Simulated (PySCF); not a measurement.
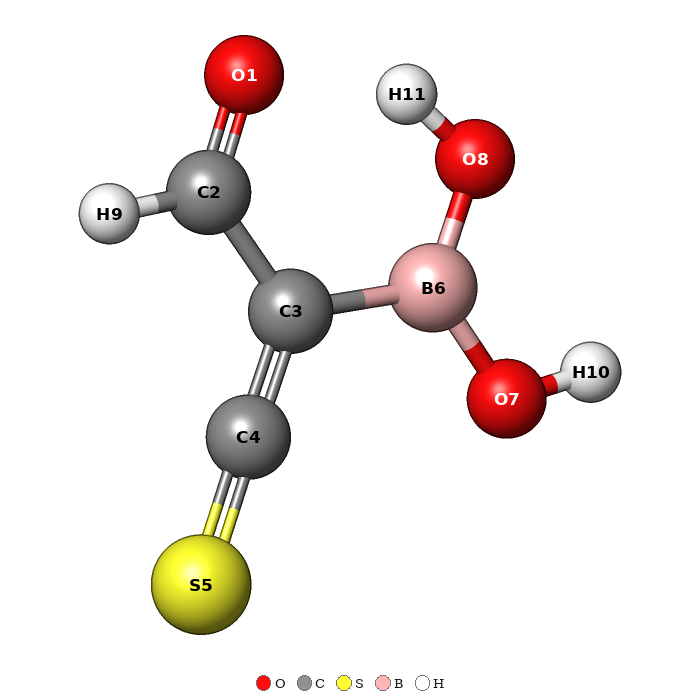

The computed structure is the end point of a PBE0-D3(BJ)/def2-SVP optimisation. No frequency run is at hand to confirm it as a minimum. Method: delta-SCF UKS SCAN, pcX-2 on the ionised atom, pcseg-1 elsewhere, spin-free X2C (PySCF 2.14.0).

Give the core-electron binding energies (to vacuum; p and d levels without spin–orbit splitting) of O1 1s, C2 1s, C3 1s, C4 1s, S5 1s, S5 2p, B6 1s, O7 1s.

```tsv
atom	level	binding energy (eV)
O1	1s	537.7
C2	1s	293.4
C3	1s	290.8
C4	1s	292.7
S5	1s	2478.1
S5	2p	170.6
B6	1s	197.4
O7	1s	539.2
```

Timing: the PySCF run behind this (11 atoms in its input) needed 69 s on one thread of Arm Neoverse V1, with a peak memory of 0.61 GiB. The host was shared with other jobs.
